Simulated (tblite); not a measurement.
# Geometry relaxation, with input and output: C2H11PSSi2 (part 1 of 4)

- system: C2H11PSSi2
- method: GFN2-xTB geometry optimisation, gas phase (tblite 0.8.0)

It belongs to a series of runs on one base structure; here: constitutional isomer.

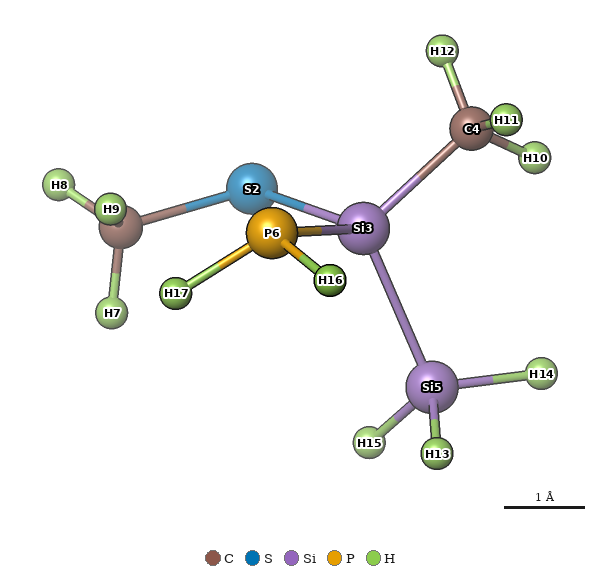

*The structure as given in the input (ball-and-stick view, seen on its broad side; atoms are numbered from 1 in the order of the input).*

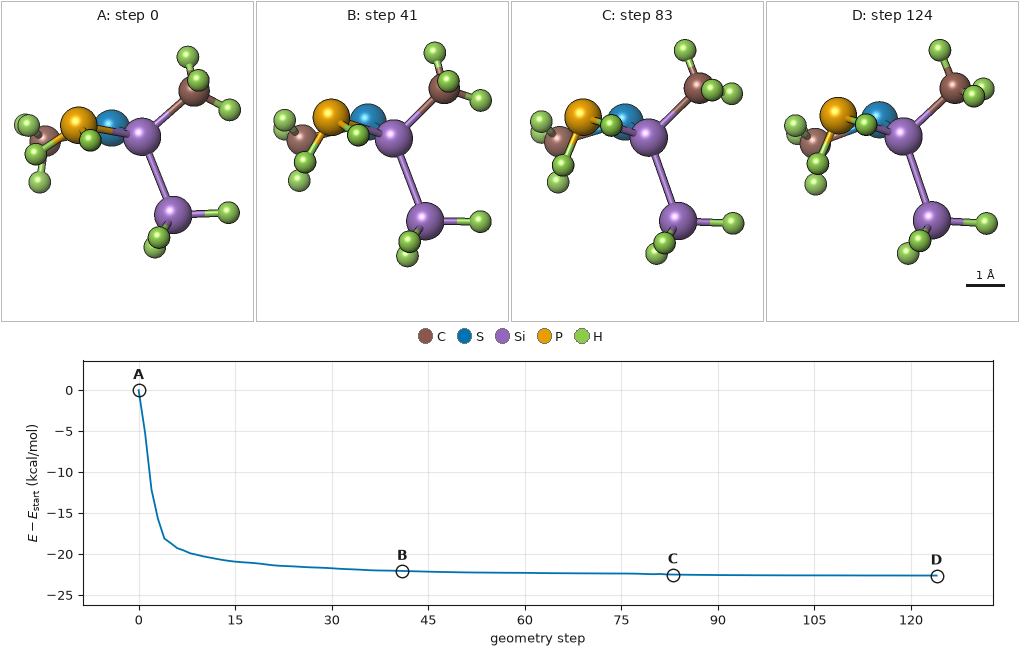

*Frames of the relaxation (ball-and-stick view, seen at a tilt) above the curves, on which the letters mark them (steps are counted from 0).*

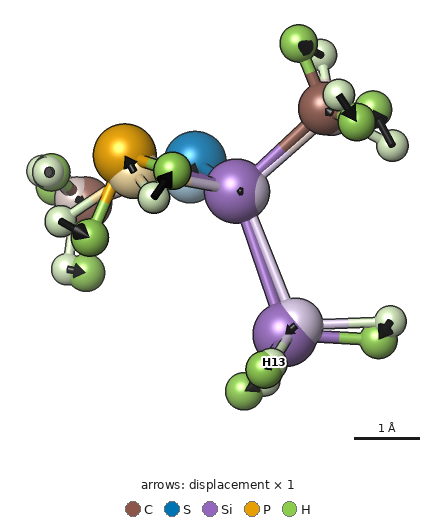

*Start (faint) and end (solid) with the displacements as black arrows, at true length (ball-and-stick view, seen at a tilt). The two geometries are laid on each other by the best rigid fit.*

The energy falls by 22.6 kcal/mol in 124 geometry steps. The largest force component goes from 1.6 to 0.01 eV/Å. The atom that moves furthest after the best rigid fit is H12 (0.84 Å). By element the largest moves are H 0.84 Å, P 0.30 Å, S 0.25 Å, Si 0.22 Å, C 0.16 Å. Among the contacts that change: Si3–Si5 2.237 → 2.353 Å, Si3–P6 2.200 → 2.270 Å, P6–H16 1.452 → 1.382 Å, P6–H17 1.447 → 1.385 Å. Among the angles that change: Si3–P6–H16 113.2° → 92.6°, H16–P6–H17 108.5° → 92.2°, Si3–P6–H17 109.1° → 94.6°. (Atoms are counted from 1 in the order of the input.)

These pictures come from the run below.

The input
```
{"job": {"kind": "relax", "xc": "GFN2-xTB", "basis": "xTB"}, "charge": 0, "multiplicity": 1}
C     -2.566700    -1.032900     0.066700
S     -0.984000    -1.529200    -0.623500
Si     0.434700     0.073100    -0.351900
C      1.612300     0.082700    -1.784300
Si     1.575600    -0.367200     1.521600
P     -0.744600     1.922000    -0.176600
H     -2.531000    -1.149400     1.157700
H     -3.401100    -1.620100    -0.340800
H     -2.753400     0.030900    -0.158900
H      2.467400    -0.592500    -1.514900
H      2.004900     1.079700    -1.974300
H      1.123200    -0.311700    -2.694500
H      1.720100     0.863000     2.313500
H      2.927000    -0.823400     1.171900
H      0.912000    -1.370300     2.340000
H      0.033100     3.055200     0.291500
H     -1.836500     1.702100     0.746700
```

The first line tells a small driver script what to run in tblite; the rest is the geometry in Å.

Command:
```bash
OMP_NUM_THREADS=1 python <driver script> task.json out
```

The program's output
```
step      E/eV     max force
  0    -519.06128    2.216
  1    -519.28714    1.840
  2    -519.58814    1.470
  3    -519.74165    1.193
  4    -519.84636    0.624
  5    -519.87092    0.453
  6    -519.89727    0.328
  7    -519.90913    0.321
  8    -519.92412    0.271
  9    -519.93181    0.260
 10    -519.94030    0.273
 11    -519.94659    0.252
 12    -519.95324    0.235
 13    -519.95919    0.222
 14    -519.96443    0.163
 15    -519.96851    0.150
 16    -519.97138    0.144
 17    -519.97357    0.123
 18    -519.97615    0.192
 19    -519.97970    0.226
 20    -519.98409    0.227
 21    -519.98801    0.229
 22    -519.99050    0.143
 23    -519.99205    0.122
 24    -519.99351    0.154
 25    -519.99549    0.145
 26    -519.99755    0.116
 27    -519.99906    0.085
 28    -520.00015    0.079
 29    -520.00146    0.093
 30    -520.00342    0.124
 31    -520.00571    0.106
 32    -520.00753    0.095
 33    -520.00887    0.088
 34    -520.01035    0.117
 35    -520.01224    0.133
 36    -520.01400    0.103
 37    -520.01505    0.074
 38    -520.01558    0.053
 39    -520.01603    0.079
 40    -520.01678    0.085
 41    -520.01776    0.071
 42    -520.01877    0.093
 43    -520.01964    0.094
 44    -520.02054    0.083
 45    -520.02149    0.081
 46    -520.02236    0.064
 47    -520.02306    0.072
 48    -520.02366    0.064
 49    -520.02430    0.064
 50    -520.02500    0.071
 51    -520.02554    0.064
 52    -520.02590    0.058
 53    -520.02616    0.043
 54    -520.02643    0.035
 55    -520.02669    0.041
 56    -520.02705    0.053
 57    -520.02731    0.038
 58    -520.02746    0.023
 59    -520.02759    0.028
 60    -520.02778    0.041
 61    -520.02812    0.059
 62    -520.02861    0.070
 63    -520.02910    0.055
 64    -520.02942    0.039
 65    -520.02960    0.034
 66    -520.02979    0.034
 67    -520.03003    0.039
 68    -520.03026    0.031
 69    -520.03043    0.033
 70    -520.03057    0.037
 71    -520.03074    0.036
 72    -520.03095    0.032
 73    -520.03113    0.025
 74    -520.03125    0.027
 75    -520.03135    0.027
 76    -520.03151    0.041
 77    -520.03189    0.054
 78    -520.03282    0.083
 79    -520.03390    0.108
 80    -520.03495    0.095
 81    -520.03353    0.235
 82    -520.03614    0.073
 83    -520.03657    0.056
 84    -520.03726    0.049
 85    -520.03775    0.069
 86    -520.03819    0.051
 87    -520.03847    0.047
 88    -520.03876    0.050
 89    -520.03905    0.044
 90    -520.03935    0.044
 91    -520.03962    0.042
 92    -520.03983    0.038
 93    -520.04000    0.036
 94    -520.04013    0.050
 95    -520.04033    0.035
 96    -520.04053    0.030
 97    -520.04060    0.023
 98    -520.04070    0.026
 99    -520.04082    0.028
100    -520.04095    0.023
101    -520.04103    0.020
102    -520.04107    0.019
103    -520.04110    0.017
104    -520.04113    0.014
105    -520.04117    0.014
106    -520.04122    0.013
107    -520.04126    0.014
108    -520.04129    0.016
109    -520.04133    0.019
110    -520.04139    0.021
111    -520.04148    0.022
112    -520.04157    0.019
113    -520.04164    0.013
114    -520.04167    0.017
115    -520.04169    0.012
116    -520.04170    0.010
117    -520.04174    0.012
118    -520.04177    0.016
119    -520.04183    0.022
120    -520.04188    0.024
121    -520.04194    0.024
122    -520.04200    0.018
123    -520.04205    0.017
124    -520.04209    0.010
```

Trajectory as extended XYZ (Å, eV, eV/Å), 47 of the 125 frames kept, from step=0 to step=124
```
17
Properties=species:S:1:pos:R:3:forces:R:3 step=0 energy=-519.06128
C    -2.5667   -1.0329    0.0667   -0.6150   0.7850   0.5320
S    -0.9840   -1.5292   -0.6235   -0.1280  -0.7000  -0.6460
Si    0.4347    0.0731   -0.3519   -0.8620   0.1280   0.7010
C     1.6123    0.0827   -1.7843    0.7510  -0.6860  -0.9170
Si    1.5756   -0.3672    1.5216    0.9400  -0.1800   1.1200
P    -0.7446    1.9220   -0.1766   -1.2710   1.5990  -0.8590
H    -2.5310   -1.1494    1.1577   -0.0590  -0.0610  -0.2740
H    -3.4011   -1.6201   -0.3408    0.5920   0.0320   0.0270
H    -2.7534    0.0309   -0.1589    0.0580  -0.4650  -0.0530
H     2.4674   -0.5925   -1.5149   -0.7200   0.6420  -0.4870
H     2.0049    1.0797   -1.9743   -0.0170  -0.1740  -0.1070
H     1.1232   -0.3117   -2.6945    0.4800   0.2890   0.3500
H     1.7201    0.8630    2.3135    0.0290  -0.0970   0.0620
H     2.9270   -0.8234    1.1719   -0.0290  -0.0240   0.1570
H     0.9120   -1.3703    2.3400    0.0270  -0.1040   0.2010
H     0.0331    3.0552    0.2915   -0.6470  -1.3700   0.3170
H    -1.8365    1.7021    0.7467    1.4690   0.3870  -0.1250
17
Properties=species:S:1:pos:R:3:forces:R:3 step=3 energy=-519.74165
C    -2.5878   -1.0035    0.0908    0.5700  -0.4270  -0.3460
S    -1.0113   -1.5770   -0.6721   -0.2030   0.3020   0.0420
Si    0.3816    0.0933   -0.3091    0.0440   0.2330  -0.2430
C     1.6219    0.0696   -1.8075   -0.7950   0.4390   0.7740
Si    1.6322   -0.3801    1.5994   -0.4580   0.0380  -0.2710
P    -0.8528    2.0372   -0.2887   -0.2030  -0.2810  -1.1150
H    -2.5361   -1.1542    1.1544    0.0100   0.0260   0.3220
H    -3.3585   -1.6210   -0.3401   -0.1900  -0.1600  -0.0650
H    -2.7541    0.0230   -0.1697   -0.0660   0.3850  -0.0900
H     2.4414   -0.5661   -1.5506    0.4060  -0.3480   0.0390
H     2.0049    1.0635   -1.9868    0.0410   0.1510  -0.0990
H     1.1535   -0.2995   -2.6954   -0.1600  -0.1290  -0.4630
H     1.7271    0.8642    2.3305    0.1510   0.2180   0.3640
H     2.9398   -0.8313    1.1854    0.3400  -0.1430   0.0740
H     0.9158   -1.3841    2.3651    0.0830  -0.1470   0.2800
H    -0.0181    2.9378    0.3340    0.0710  -0.3100   0.4220
H    -1.7065    1.7402    0.7507    0.3590   0.1530   0.3750
17
Properties=species:S:1:pos:R:3:forces:R:3 step=5 energy=-519.87092
C    -2.5742   -1.0077    0.0861    0.0740  -0.0950  -0.1030
S    -1.0256   -1.5783   -0.6872    0.1290   0.3270   0.0290
Si    0.3620    0.1102   -0.3056   -0.0320   0.1500  -0.2500
C     1.5977    0.0779   -1.7906   -0.0830   0.0180   0.0570
Si    1.6320   -0.3819    1.6135   -0.3040   0.1290  -0.3100
P    -0.8962    2.0648   -0.3664    0.1640  -0.3010  -0.0120
H    -2.5369   -1.1538    1.1633    0.0500   0.0760  -0.0630
H    -3.3522   -1.6280   -0.3421   -0.1050  -0.0430   0.0210
H    -2.7561    0.0316   -0.1759    0.0170  -0.0600   0.0410
H     2.4438   -0.5680   -1.5612   -0.1300   0.0080   0.0590
H     2.0052    1.0646   -1.9944   -0.1010   0.0310   0.0340
H     1.1578   -0.2983   -2.7099   -0.1010   0.0540   0.0460
H     1.7367    0.8726    2.3525    0.1250  -0.0100   0.2230
H     2.9566   -0.8395    1.1947   -0.0080  -0.0220   0.1490
H     0.9218   -1.3949    2.3865    0.1360  -0.0400   0.1840
H    -0.0337    2.8811    0.3623    0.0300  -0.2760  -0.0800
H    -1.6457    1.7599    0.7644    0.1380   0.0540  -0.0250
17
Properties=species:S:1:pos:R:3:forces:R:3 step=8 energy=-519.92412
C    -2.5691   -1.0160    0.0761   -0.0600   0.0660   0.0250
S    -1.0112   -1.5428   -0.6929   -0.0250  -0.0770  -0.1220
Si    0.3524    0.1323   -0.3288    0.0430  -0.0490   0.0910
C     1.5857    0.0835   -1.7887    0.0230   0.0260  -0.1120
Si    1.6000   -0.3663    1.5872    0.1060   0.0190   0.2070
P    -0.8885    2.0374   -0.3867   -0.0560   0.1020   0.0720
H    -2.5290   -1.1451    1.1551    0.0660  -0.0190  -0.0310
H    -3.3595   -1.6346   -0.3395    0.0670  -0.0200   0.0050
H    -2.7555    0.0247   -0.1730   -0.0490   0.0010  -0.0300
H     2.4254   -0.5671   -1.5547   -0.0880   0.0100   0.0410
H     1.9916    1.0691   -1.9913   -0.0200   0.0700  -0.0040
H     1.1441   -0.2902   -2.7066   -0.0940   0.0280  -0.0190
H     1.7546    0.8660    2.3838    0.0220  -0.1760   0.0110
H     2.9502   -0.8414    1.2187   -0.2410   0.0700   0.1020
H     0.9448   -1.3967    2.4117    0.1330   0.1430  -0.0310
H    -0.0290    2.8303    0.3558    0.1740  -0.1140  -0.1510
H    -1.6139    1.7689    0.7638   -0.0020  -0.0790  -0.0540
17
Properties=species:S:1:pos:R:3:forces:R:3 step=11 energy=-519.94659
C    -2.5708   -1.0136    0.0726    0.1220  -0.0350  -0.0640
S    -1.0098   -1.5345   -0.7125   -0.1210  -0.0470  -0.0410
Si    0.3509    0.1380   -0.3291    0.0080  -0.0890   0.0250
C     1.5788    0.0916   -1.7982   -0.1300   0.0680   0.1080
Si    1.5933   -0.3552    1.5981   -0.0840   0.0180   0.0080
P    -0.8946    2.0370   -0.3968   -0.0010  -0.0020  -0.0520
H    -2.5160   -1.1432    1.1482    0.0580  -0.0260   0.0430
H    -3.3540   -1.6413   -0.3376    0.0120  -0.0340  -0.0090
H    -2.7624    0.0232   -0.1766   -0.0690   0.0760  -0.0530
H     2.4050   -0.5651   -1.5483    0.0280  -0.0140  -0.0400
H     1.9820    1.0796   -1.9915    0.0230   0.0370  -0.0490
H     1.1254   -0.2818   -2.7087   -0.0530   0.0250  -0.0610
H     1.7679    0.8450    2.4065    0.0180   0.1230   0.1430
H     2.9224   -0.8356    1.2433    0.1160  -0.0360  -0.0450
H     0.9719   -1.3829    2.4254   -0.0570  -0.0480   0.0980
H    -0.0026    2.7866    0.3356    0.2320   0.0660  -0.0730
H    -1.5944    1.7642    0.7597   -0.1030  -0.0830   0.0610
17
Properties=species:S:1:pos:R:3:forces:R:3 step=13 energy=-519.95919
C    -2.5652   -1.0127    0.0667   -0.0400   0.0220   0.0110
S    -1.0171   -1.5341   -0.7288    0.0070  -0.0160  -0.0500
Si    0.3509    0.1325   -0.3260   -0.1430  -0.0290  -0.0110
C     1.5674    0.1007   -1.7997    0.0020  -0.0180  -0.0010
Si    1.5845   -0.3466    1.6075   -0.0100   0.0130   0.0000
P    -0.8954    2.0357   -0.4001    0.0880  -0.0530   0.0370
H    -2.5022   -1.1441    1.1453    0.0440   0.0120  -0.0660
H    -3.3489   -1.6477   -0.3368    0.0340   0.0110   0.0240
H    -2.7724    0.0264   -0.1828   -0.0110  -0.0730  -0.0120
H     2.3924   -0.5637   -1.5471   -0.0440   0.0750  -0.1200
H     1.9774    1.0892   -1.9951   -0.0300  -0.0720  -0.0160
H     1.1086   -0.2736   -2.7128    0.0240   0.0810   0.0710
H     1.7771    0.8396    2.4309   -0.0070   0.1600   0.1210
H     2.9107   -0.8334    1.2552    0.1550  -0.0360  -0.0770
H     0.9846   -1.3762    2.4404   -0.1330  -0.1100   0.1390
H     0.0355    2.7676    0.3129    0.0650   0.0240  -0.0690
H    -1.5949    1.7525    0.7602    0.0010   0.0120   0.0170
17
Properties=species:S:1:pos:R:3:forces:R:3 step=16 energy=-519.97138
C    -2.5625   -1.0114    0.0612   -0.0190  -0.0350  -0.0190
S    -1.0251   -1.5373   -0.7503    0.0300   0.0160  -0.0330
Si    0.3378    0.1228   -0.3230    0.0240  -0.0220   0.0200
C     1.5543    0.1085   -1.7986    0.0010  -0.0150  -0.0070
Si    1.5802   -0.3400    1.6236    0.0760  -0.0470   0.1080
P    -0.8886    2.0312   -0.3998    0.0490  -0.0420   0.0450
H    -2.4843   -1.1438    1.1373    0.0290   0.0320  -0.0250
H    -3.3418   -1.6537   -0.3336   -0.0520  -0.0250   0.0200
H    -2.7832    0.0233   -0.1909    0.0170  -0.0420  -0.0080
H     2.3793   -0.5563   -1.5601    0.0200  -0.0020  -0.0660
H     1.9701    1.0917   -1.9999   -0.0490   0.0080   0.0390
H     1.0945   -0.2579   -2.7117   -0.0360   0.0330   0.0070
H     1.7829    0.8495    2.4634   -0.0500  -0.0350  -0.0440
H     2.9136   -0.8335    1.2575   -0.0490   0.0450  -0.0110
H     0.9816   -1.3788    2.4673   -0.0400   0.0490   0.0080
H     0.0763    2.7525    0.2851   -0.0540  -0.0160  -0.0250
H    -1.5923    1.7451    0.7624    0.1030   0.1000  -0.0090
```

Run time: the GFN2-xTB geometry optimisation behind this (17 atoms in its input) took 1.9 s of wall time on one thread of Arm Neoverse N1, with a peak memory of 0.18 GiB. The host was shared with other jobs, which can slow a run.
